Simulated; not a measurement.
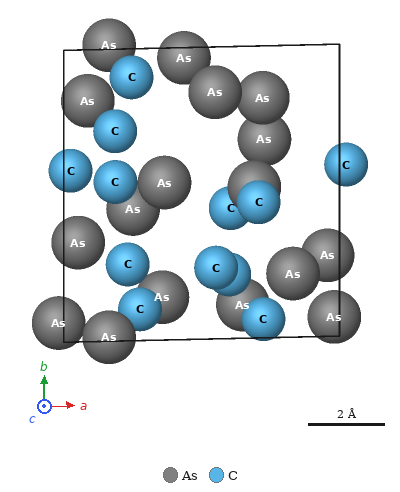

The starting structure (spheres-only view of the cell of the calculation, along the c axis).

# As$_{15}$C$_{11}$: molecular dynamics (part 1 of 2)

The run: molecular dynamics of As$_{15}$C$_{11}$ (disordered cell, 26 atoms in the cell). Method and program: DFT PBE, scalar-relativistic, plane waves, PAW, no spin polarisation.

It belongs to a series of runs on one base structure; here: Langevin dynamics at 4000 K from a random packing.

Output
```
Warning: basis.ecutwfc = 320 eV is below the records' recommended 420 eV, and the density's cutoff is lower with it unless basis.ecutrho_ratio is high enough to keep the records' density cutoff: compare with a run at a higher cutoff
Warning: scf.convergence.dr2_threshold = 1e-5 eV is looser than this run's default, which is 1e-7 eV or tighter. The error in the forces grows as the threshold's square root, so leave the key out unless less accurate forces are enough
Warning: output.stress: scf.convergence.dr2_threshold = 1e-5 eV is looser than the 2.6e-9 eV advised for a printed stress (1e-10 eV for each atom of the cell: 26). What an SCF threshold leaves in a stress goes as its square root, and in the free energy as the threshold itself, and one threshold admits the most on a small cell: of the crystals measured, under no hybrid functional and no lock of the moments, on runs that ended without the residual-converged pass, on stresses that held no estimate of that error, the worst erred by over 100 MPa in a component at 1e-7 eV an atom and by under 5 at 1e-10. Set scf.convergence.dr2_threshold to 2.6e-9 eV or tighter. The threshold is an SCF's pass mark: one that does not reach it within its budget of iterations ends unconverged, or closes short of it on a stop that the run arms, and scf.convergence.dr2_threshold's page says what that costs each kind of run
band count auto-derived: 179 (N_el = 269.0; filled up to band 135; 162 by the electrons, moments and atoms)
Engine: dft, aarch64-unknown-linux-gnu
Pseudopotentials: kind: paw
Pseudopotential: As, paw, valence charge 15, recommended cutoff 420 eV (normal), As.paw
Pseudopotential: C, paw, valence charge 4, recommended cutoff 420 eV (normal), C.paw
Functional definition: PBE
  parameter kappa = 0.804
  parameter beta = 0.06672455060314922
  exchange = pbe_x(kappa = kappa, mu = beta*pi^2/3)
  correlation = pbe_c(beta = beta)
Crystal: 26 atoms, lattice volume = 448.006 Å³
Basis set: ecut = 320 eV, 5839 PW (Γ)
Bands: 179, of which v1, the nominal top of the filled ones, is band 135 counted from 1 (134 counted from 0)
Symmetry: 1 space group operations
k-points: 1
Non-local potential: As, projectors of the file, l = 0: 2, l = 1: 2, l = 2: 3, l = 3: 1
Non-local potential: C, projectors of the file, l = 0: 2, l = 1: 2, l = 2: 1
PAW form: soft (Blöchl's): semilocal exchange-correlation on the pseudo side does not see the compensation charge
PAW one-centre angular grid: As, 590 points (default); XC on 64 Gauss nodes
PAW one-centre angular grid: C, 110 points (default); XC on 64 Gauss nodes
Initial density: superposition of atomic densities (neutral atoms: chi_scale 0, normalization atom), corrected by the library's trained network
Initial wavefunctions: pseudopotential atomic-orbital guess
Functional: x = pbe(κ = 0.804, μ = 0.2195149727645171), c = pbe(β = 0.06672455060314922)
SCF iter   1: F=—  HF=-75553.185428 eV  |F-HF|=—  |Δ(HF+E_count)|=         —  Δρ=7.61e-3  dr2=4.42e-1  ethr=1.77e-3  ⟨swp⟩=5.0  Hψ=604  notcnv=0
preconditioner: auto → LDOS  [metal: Δε(μ)=0.047 eV  Ē_g=9.737 eV  σ=0.345 eV  W_gap=0.03  n_scr=118 (ndim 8)  ℏωp=19.1 eV  f_vac=0.045  D(μ)=12.93/eV (n_scr^D=86)  β→1.0]
SCF iter   2: F=—  HF=-75553.138551 eV  |F-HF|=—  |Δ(HF+E_count)|=   4.69e-2  Δρ=3.02e-3  dr2=5.01e-2  ethr=1.64e-4  ⟨swp⟩=2.0  Hψ=239  notcnv=0
SCF iter   3: F=—  HF=-75553.126038 eV  |F-HF|=—  |Δ(HF+E_count)|=   1.25e-2  Δρ=7.94e-4  dr2=5.46e-3  ethr=1.86e-5  ⟨swp⟩=2.0  Hψ=304  notcnv=0
SCF iter   4: F=—  HF=-75553.124736 eV  |F-HF|=—  |Δ(HF+E_count)|=   1.30e-3  Δρ=1.83e-4  dr2=2.50e-4  ethr=2.03e-6  ⟨swp⟩=3.0  Hψ=370  notcnv=0
SCF iter   5: F=—  HF=-75553.124733 eV  |F-HF|=—  |Δ(HF+E_count)|=   3.57e-6  Δρ=5.68e-5  dr2=1.94e-5  ethr=9.30e-8  ⟨swp⟩=2.0  Hψ=216  notcnv=0
SCF iter   6: F=-75553.124736 eV  HF=-75553.124736 eV  |F-HF|=6.51e-8  |Δ(HF+E_count)|=   2.95e-6  Δρ=1.44e-5  dr2=1.12e-6  ethr=3.72e-9  ⟨swp⟩=4.0  Hψ=493  notcnv=0
SCF 1 converged in 6 iterations: F = -75553.124736 eV  dr2 = 1.12e-6
  greatest PAW one-centre occupation: 0.999 electrons in one spin orbital (limit 2), on the As atom at site 4 (counted from 0), in its partial waves of l = 2
md step     0: t =     0.00 fs  T =  3846.2 K  F+E_penalty+E_count = -75553.12473573 eV  E_kin = 12.926000 eV  P_inst = 1.1676 GPa  (6 SCF iters)
Initial density: handed on by an earlier stage of this run
Initial wavefunctions: those handed on with the density
iter 1 solved again at ethr=9.64e-5 eV; its pass at ethr=3.10e-3 eV (dr2=2.59e-1 eV) is discarded
SCF iter   1: F=—  HF=-75553.442894 eV  |F-HF|=—  |Δ(HF+E_count)|=         —  Δρ=6.20e-3  dr2=2.55e-1  ethr=9.64e-5  ⟨swp⟩=1.0  Hψ=901  notcnv=0
preconditioner: auto → LDOS  [metal: Δε(μ)=0.127 eV  Ē_g=9.717 eV  σ=0.345 eV  W_gap=0.09  n_scr=118 (ndim 8)  ℏωp=19.1 eV  f_vac=0.045  D(μ)=12.94/eV (n_scr^D=86)  β→1.0]
SCF iter   2: F=—  HF=-75553.417861 eV  |F-HF|=—  |Δ(HF+E_count)|=   2.50e-2  Δρ=1.85e-3  dr2=2.22e-2  ethr=9.50e-5  ⟨swp⟩=2.0  Hψ=209  notcnv=0
SCF iter   3: F=—  HF=-75553.414932 eV  |F-HF|=—  |Δ(HF+E_count)|=   2.93e-3  Δρ=4.44e-4  dr2=1.53e-3  ethr=8.26e-6  ⟨swp⟩=2.0  Hψ=227  notcnv=0
SCF iter   4: F=—  HF=-75553.414549 eV  |F-HF|=—  |Δ(HF+E_count)|=   3.83e-4  Δρ=1.08e-4  dr2=6.98e-5  ethr=5.69e-7  ⟨swp⟩=2.0  Hψ=240  notcnv=0
SCF iter   5: F=-75553.414545 eV  HF=-75553.414546 eV  |F-HF|=1.67e-6  |Δ(HF+E_count)|=   2.76e-6  Δρ=2.96e-5  dr2=5.05e-6  ethr=3.72e-9  ⟨swp⟩=4.0  Hψ=601  notcnv=0
SCF 2 converged in 5 iterations: F = -75553.414545 eV  dr2 = 5.05e-6
md step     1: t =     2.00 fs  T =  4352.8 K  F+E_penalty+E_count = -75553.41454474 eV  E_kin = 14.628629 eV  P_inst = 1.1333 GPa  (5 SCF iters)
[... from here on the SCF iterations and repeated set-up lines of each step are left out, up to the last step ...]
SCF 3 converged in 6 iterations: F = -75553.985380 eV  dr2 = 7.69e-7
md step     2: t =     4.00 fs  T =  4975.8 K  F+E_penalty+E_count = -75553.98537976 eV  E_kin = 16.722508 eV  P_inst = 1.3506 GPa  (6 SCF iters)
SCF 4 converged in 6 iterations: F = -75554.827394 eV  dr2 = 1.04e-6
md step     3: t =     6.00 fs  T =  4357.6 K  F+E_penalty+E_count = -75554.82739398 eV  E_kin = 14.644954 eV  P_inst = 0.8774 GPa  (6 SCF iters)
SCF 5 converged in 6 iterations: F = -75555.826946 eV  dr2 = 1.36e-6
md step     4: t =     8.00 fs  T =  4899.7 K  F+E_penalty+E_count = -75555.82694585 eV  E_kin = 16.466732 eV  P_inst = 1.7310 GPa  (6 SCF iters)
SCF 6 converged in 4 iterations: F = -75556.677578 eV  dr2 = 6.17e-6
md step     5: t =    10.00 fs  T =  5163.6 K  F+E_penalty+E_count = -75556.67757840 eV  E_kin = 17.353562 eV  P_inst = 2.8886 GPa  (4 SCF iters)
SCF 7 converged in 5 iterations: F = -75557.319440 eV  dr2 = 1.97e-6
md step     6: t =    12.00 fs  T =  5015.5 K  F+E_penalty+E_count = -75557.31943974 eV  E_kin = 16.855830 eV  P_inst = 3.9840 GPa  (5 SCF iters)
SCF 8 converged in 5 iterations: F = -75558.675339 eV  dr2 = 2.98e-6
md step     7: t =    14.00 fs  T =  5316.3 K  F+E_penalty+E_count = -75558.67533914 eV  E_kin = 17.866803 eV  P_inst = 4.7082 GPa  (5 SCF iters)
SCF 9 converged in 6 iterations: F = -75560.695834 eV  dr2 = 1.81e-6
md step     8: t =    16.00 fs  T =  5828.2 K  F+E_penalty+E_count = -75560.69583439 eV  E_kin = 19.587109 eV  P_inst = 5.0966 GPa  (6 SCF iters)
SCF 10 converged in 5 iterations: F = -75561.926931 eV  dr2 = 3.90e-6
md step     9: t =    18.00 fs  T =  5424.9 K  F+E_penalty+E_count = -75561.92693127 eV  E_kin = 18.231813 eV  P_inst = 5.6928 GPa  (5 SCF iters)
SCF 11 converged in 6 iterations: F = -75561.688480 eV  dr2 = 3.58e-6
md step    10: t =    20.00 fs  T =  5120.3 K  F+E_penalty+E_count = -75561.68847996 eV  E_kin = 17.208232 eV  P_inst = 7.7486 GPa  (6 SCF iters)
SCF 12 converged in 5 iterations: F = -75560.931270 eV  dr2 = 3.37e-6
md step    11: t =    22.00 fs  T =  5515.8 K  F+E_penalty+E_count = -75560.93126979 eV  E_kin = 18.537149 eV  P_inst = 10.4926 GPa  (5 SCF iters)
SCF 13 converged in 6 iterations: F = -75561.481631 eV  dr2 = 1.09e-6
md step    12: t =    24.00 fs  T =  6013.6 K  F+E_penalty+E_count = -75561.48163112 eV  E_kin = 20.210201 eV  P_inst = 11.7884 GPa  (6 SCF iters)
SCF 14 converged in 6 iterations: F = -75562.153213 eV  dr2 = 1.18e-6
md step    13: t =    26.00 fs  T =  5297.7 K  F+E_penalty+E_count = -75562.15321312 eV  E_kin = 17.804314 eV  P_inst = 11.3547 GPa  (6 SCF iters)
SCF 15 converged in 6 iterations: F = -75562.451821 eV  dr2 = 1.79e-6
md step    14: t =    28.00 fs  T =  4958.2 K  F+E_penalty+E_count = -75562.45182100 eV  E_kin = 16.663354 eV  P_inst = 11.1934 GPa  (6 SCF iters)
SCF 16 converged in 5 iterations: F = -75561.272757 eV  dr2 = 7.17e-6
md step    15: t =    30.00 fs  T =  4782.9 K  F+E_penalty+E_count = -75561.27275681 eV  E_kin = 16.074283 eV  P_inst = 11.7724 GPa  (5 SCF iters)
SCF 17 converged in 5 iterations: F = -75561.280189 eV  dr2 = 6.75e-6
md step    16: t =    32.00 fs  T =  4708.9 K  F+E_penalty+E_count = -75561.28018940 eV  E_kin = 15.825344 eV  P_inst = 11.0816 GPa  (5 SCF iters)
SCF 18 converged in 6 iterations: F = -75562.451969 eV  dr2 = 9.38e-7
md step    17: t =    34.00 fs  T =  5101.9 K  F+E_penalty+E_count = -75562.45196934 eV  E_kin = 17.146407 eV  P_inst = 9.7781 GPa  (6 SCF iters)
SCF 19 converged in 5 iterations: F = -75563.163034 eV  dr2 = 9.36e-6
md step    18: t =    36.00 fs  T =  5521.5 K  F+E_penalty+E_count = -75563.16303368 eV  E_kin = 18.556395 eV  P_inst = 9.2767 GPa  (5 SCF iters)
SCF 20 converged in 6 iterations: F = -75563.813512 eV  dr2 = 1.25e-6
md step    19: t =    38.00 fs  T =  5267.5 K  F+E_penalty+E_count = -75563.81351214 eV  E_kin = 17.702674 eV  P_inst = 8.9465 GPa  (6 SCF iters)
SCF 21 converged in 6 iterations: F = -75564.159115 eV  dr2 = 2.90e-6
md step    20: t =    40.00 fs  T =  5676.7 K  F+E_penalty+E_count = -75564.15911526 eV  E_kin = 19.077939 eV  P_inst = 9.9459 GPa  (6 SCF iters)
SCF 22 converged in 4 iterations: F = -75563.588160 eV  dr2 = 8.56e-6
md step    21: t =    42.00 fs  T =  5474.0 K  F+E_penalty+E_count = -75563.58815994 eV  E_kin = 18.396650 eV  P_inst = 11.3933 GPa  (4 SCF iters)
SCF 23 converged in 5 iterations: F = -75562.583807 eV  dr2 = 1.61e-6
md step    22: t =    44.00 fs  T =  4635.1 K  F+E_penalty+E_count = -75562.58380736 eV  E_kin = 15.577594 eV  P_inst = 12.1425 GPa  (5 SCF iters)
SCF 24 converged in 6 iterations: F = -75562.358882 eV  dr2 = 1.22e-6
md step    23: t =    46.00 fs  T =  4392.2 K  F+E_penalty+E_count = -75562.35888201 eV  E_kin = 14.761097 eV  P_inst = 11.9651 GPa  (6 SCF iters)
iter 1 solved again at ethr=2.82e-4 eV; its pass at ethr=3.10e-3 eV (dr2=7.60e-1 eV) is discarded
SCF iter   1: F=—  HF=-75562.460848 eV  |F-HF|=—  |Δ(HF+E_count)|=         —  Δρ=1.23e-2  dr2=7.51e-1  ethr=2.82e-4  ⟨swp⟩=1.0  Hψ=851  notcnv=0
preconditioner: auto → LDOS  [metal: Δε(μ)=0.111 eV  Ē_g=10.679 eV  σ=0.345 eV  W_gap=0.08  n_scr=118 (ndim 8)  ℏωp=19.1 eV  f_vac=0.048  D(μ)=11.60/eV (n_scr^D=80)  β→1.0]
SCF iter   2: F=—  HF=-75562.331024 eV  |F-HF|=—  |Δ(HF+E_count)|=   1.30e-1  Δρ=5.52e-3  dr2=1.47e-1  ethr=2.79e-4  ⟨swp⟩=2.0  Hψ=243  notcnv=0
SCF iter   3: F=—  HF=-75562.281428 eV  |F-HF|=—  |Δ(HF+E_count)|=   4.96e-2  Δρ=9.30e-4  dr2=7.05e-3  ethr=5.46e-5  ⟨swp⟩=2.0  Hψ=241  notcnv=0
SCF iter   4: F=—  HF=-75562.279994 eV  |F-HF|=—  |Δ(HF+E_count)|=   1.43e-3  Δρ=2.57e-4  dr2=6.08e-4  ethr=2.62e-6  ⟨swp⟩=2.0  Hψ=312  notcnv=0
SCF iter   5: F=—  HF=-75562.279899 eV  |F-HF|=—  |Δ(HF+E_count)|=   9.59e-5  Δρ=7.51e-5  dr2=4.12e-5  ethr=2.26e-7  ⟨swp⟩=2.0  Hψ=316  notcnv=0
SCF iter   6: F=-75562.279893 eV  HF=-75562.279895 eV  |F-HF|=1.57e-6  |Δ(HF+E_count)|=   4.01e-6  Δρ=1.95e-5  dr2=2.40e-6  ethr=3.72e-9  ⟨swp⟩=4.0  Hψ=594  notcnv=0
SCF 25 converged in 6 iterations: F = -75562.279893 eV  dr2 = 2.40e-6
md step    24: t =    48.00 fs  T =  4097.1 K  F+E_penalty+E_count = -75562.27989297 eV  E_kin = 13.769441 eV  P_inst = 11.1211 GPa  (6 SCF iters)
```

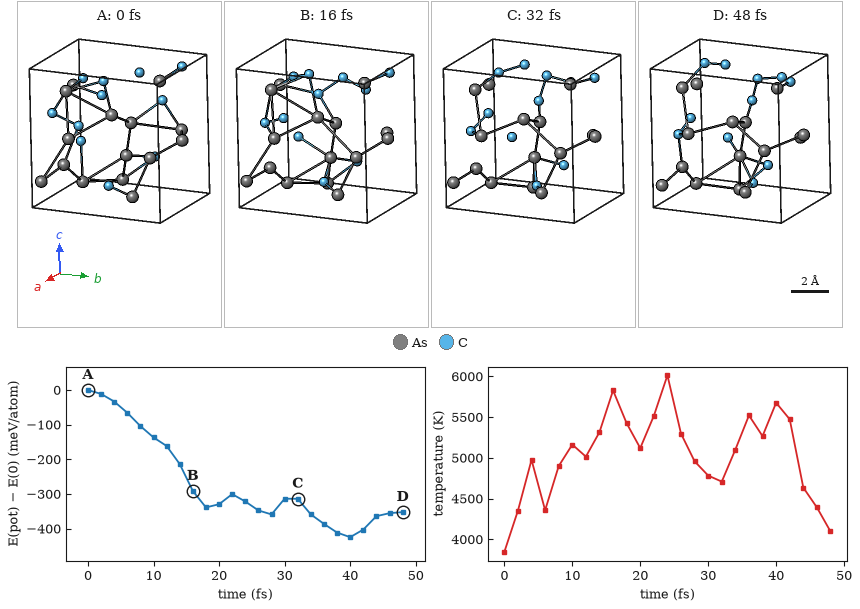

Frames of the molecular dynamics (ball-and-stick, simulation cell, seen slightly off an axis) above the curves, on which the letters mark them. The trajectory kept here has 25 frames over 48 fs. The temperature starts at 3846 K, ranges from 3846 to 6014 K and averages 5071 K over the second half. The potential energy ends 352.1 meV/atom below its first value. With the common drift removed, the root-mean-square displacement is 0.86 Å, and C16 has moved furthest (1.66 Å).

```
SCF converged after 6 iterations
Free energy (F): -75562.279893 eV
Harris-Foulkes:  -75562.279895 eV  (|F-HF|=1.57e-6)
Internal energy: -75557.814288 eV  (E = F + TS)
E sigma→0 (E₀):  -75560.047091 eV
Entropy (-TS):   -4.465605 eV (-171.754 meV/atom)
Fermi energy:    8.509982 eV
--- Per-component energies (eV) ---
  E_band       = -3897.272984
  E_kinetic    = 2485.770957
  E_local      = -30494.016279  (includes V_loc(G=0)·N_el)
  E_nonlocal   = -9741.702819
  E_hartree    = 16134.633606
  E_xc         = -1703.235114
  E_vxc        = -1824.155735  (∫ρ·V_xc dr)
  E_paw        = -28614.096363  (= ΣΔE_a)
  E_vpaw       = 3407.565306  (= ΣTr[D̂ρ^β])
  E_aug_tail   = 0.002323  (compensation charges beyond the density's cutoff)
  E_ewald      = -23625.170598
  E_smearing   = -4.465605  (= −TS)
  E_closure    = 0.000000  (closes the sum)
  Σ components = -75562.279893   (vs F -75562.279893, Δ=0.00e0)
--- Forces (eV/Å), atoms counted from 1 ---
  atom   1  As     0.64890250     0.10366887    -1.12688229
  atom   2  As     0.68933763     0.64395743    -0.35808442
  atom   3  As    -0.75722343    -0.18376827    -0.37086610
  atom   4  As    -6.26620427    -6.02453870     2.23183306
  atom   5  As    -0.52989759     0.09510315     0.01140709
  atom   6  As     0.57417002    -0.74533053     1.71107263
  atom   7  As    -0.73623604    -0.37817745     0.21031597
  atom   8  As    -1.38035993    -0.35804196     0.65129592
  atom   9  As    -0.14331227    -1.44891181     0.82507040
  atom  10  As     2.15609018    -0.35758685     2.24157653
  atom  11  As     0.24367267    -0.21731090    -1.48593123
  atom  12  As    -0.58388493     0.43229407     0.74568628
  atom  13  As    12.23720276    -1.67015742    -0.21401800
  atom  14  As    -0.33879353    -0.02565373     1.12010008
  atom  15  As    -0.96630098     1.20594634    -0.52293505
  atom  16  C      3.25333974     1.62680484     1.22385670
  atom  17  C     -0.15091747     0.32419413     0.27631316
  atom  18  C      0.88785925     0.22767735    -1.06838979
  atom  19  C     -2.20562817    -0.65658970     1.38003159
  atom  20  C      5.70636628    -0.00536939    -4.47063978
  atom  21  C      0.76779891    -0.52347200     0.20540999
  atom  22  C      2.76354631    -1.80981980    -2.63019747
  atom  23  C     -1.69060594    -1.15070215    -1.16906847
  atom  24  C     -0.94967210     9.06776575     2.36660441
  atom  25  C    -12.50187932     2.59727025    -1.19415073
  atom  26  C     -0.72954727    -0.76943824    -0.58956087
  max |Σ_I F_I| component: 2.18e-3 eV/Å
--- Stress (GPa, compression-positive) ---
       10.591532       1.491097      -3.078303
        1.491104       6.076846      -5.170883
       -3.078314      -5.170879       6.846425
  P = ⅓ Tr σ = 7.8383 GPa (78.383 kbar)
--- MD trajectory: 24 steps, t = 0.0 → 48.0 fs ---
  final state: T = 4097.1 K   F+E_penalty+E_count = -75562.27989297 eV   E_kin = 13.769441 eV
```

File md.tsv
```
# step	time_fs	lagrangian_ev	e_kin_ev	conserved_ev	temperature_k	n_scf	instantaneous_pressure_gpa	pulay_correction_pressure_gpa	volume_ang3	basis_selection	selection_volumetric_strain	selection_max_deviatoric_strain	pulay_correction_read	pulay_correction_kernel_widenings	a_ang	b_ang	c_ang	alpha_deg	beta_deg	gamma_deg	quantum_kinetic_energy_ev	gyration_radius_ang	target_temperature_k	e_deformation_potential
0	0.000000	-7.5553124736e4	1.2925999893e1	nan	3846.1538	6	1.1676016322e0	2.9308054654e0	nan	nan	nan	nan	nan	nan	nan	nan	nan	nan	nan	nan	nan	nan	nan	0.0000000000e0
1	2.000000	-7.5553414545e4	1.4628629160e1	nan	4352.7742	5	1.1332881289e0	2.9316201699e0	nan	nan	nan	nan	nan	nan	nan	nan	nan	nan	nan	nan	nan	nan	nan	0.0000000000e0
2	4.000000	-7.5553985380e4	1.6722508081e1	nan	4975.8115	6	1.3506114873e0	2.9236921519e0	nan	nan	nan	nan	nan	nan	nan	nan	nan	nan	nan	nan	nan	nan	nan	0.0000000000e0
3	6.000000	-7.5554827394e4	1.4644954172e1	nan	4357.6317	6	8.7738447972e-1	2.9248071735e0	nan	nan	nan	nan	nan	nan	nan	nan	nan	nan	nan	nan	nan	nan	nan	0.0000000000e0
4	8.000000	-7.5555826946e4	1.6466732332e1	nan	4899.7050	6	1.7310156216e0	2.9576939598e0	nan	nan	nan	nan	nan	nan	nan	nan	nan	nan	nan	nan	nan	nan	nan	0.0000000000e0
5	10.000000	-7.5556677578e4	1.7353561761e1	nan	5163.5826	4	2.8885739975e0	3.0150423961e0	nan	nan	nan	nan	nan	nan	nan	nan	nan	nan	nan	nan	nan	nan	nan	0.0000000000e0
```

Run time: the PBE dynamics run behind this (26 atoms in its input) needed 2.7 min (wall time) on 2 threads of Arm Neoverse N1, with a peak memory of 0.59 GiB. The command was `dft run input.yaml --threads 2 --pin off --max-ram 5120MiB --backend cpu --events-out ev --progress --plain --runs-dir out`. The host was shared, and the program was a development build.
